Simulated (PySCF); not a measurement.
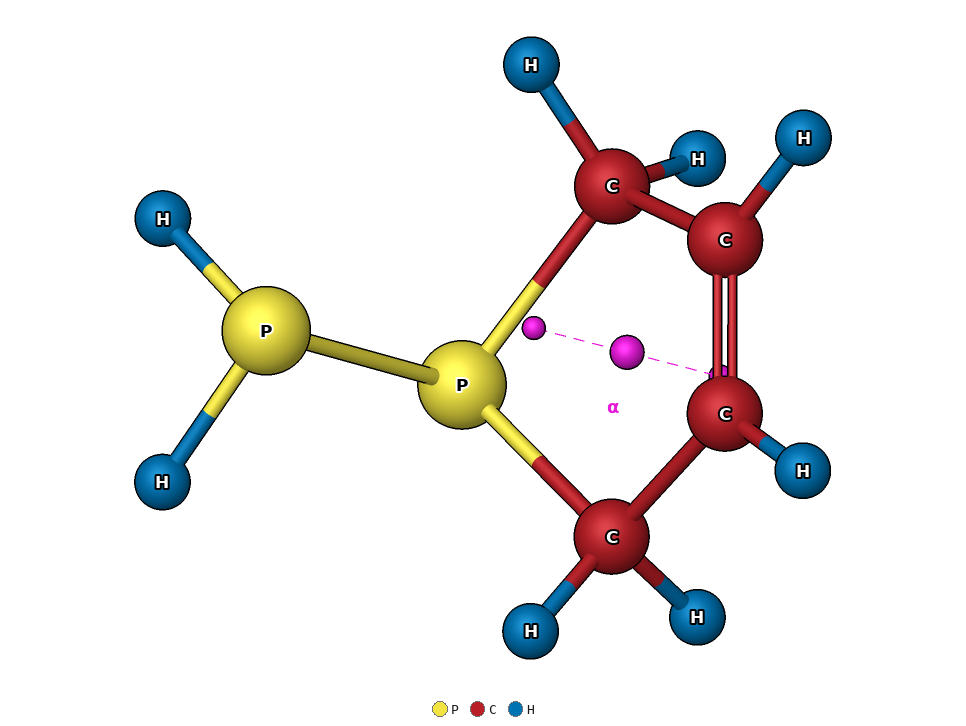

The small points mark where nucleus-independent chemical shifts (NICS) were computed: at the centre of each lettered ring and 1 Å above and below it. The computed structure is the end point of a GFN2-xTB optimisation. No frequency run is at hand to confirm it as a minimum. Properties computed with GIAO PBE0/pcSseg-1 NMR shielding, non-relativistic, gas phase (PySCF 2.14.0).

Give NICS(0), NICS(1) and the out-of-plane component NICS(1)zz for each ring (means of the two sides).

| ring | members | NICS(0) | NICS(1) | NICS(1)zz |
| --- | --- | --- | --- | --- |
| α | C4P | −3.9 | −3.8 | −5.8 |

Values in ppm.

### What do the values say about the ring currents?

Ring α: weak, as in a non-aromatic ring. NICS is one index among several.

The geometry is semi-empirical. Around P such bond lengths and angles can be off by a tenth of an ångström or more and by several degrees, and values that hang on the shape move with them.

The PBE0/pcSseg-1 NMR shielding run behind this (14 atoms in its input) took 19 s of wall time on one thread of Arm Neoverse V2, with a peak memory of 0.73 GiB. The host was shared, so the time is rough.
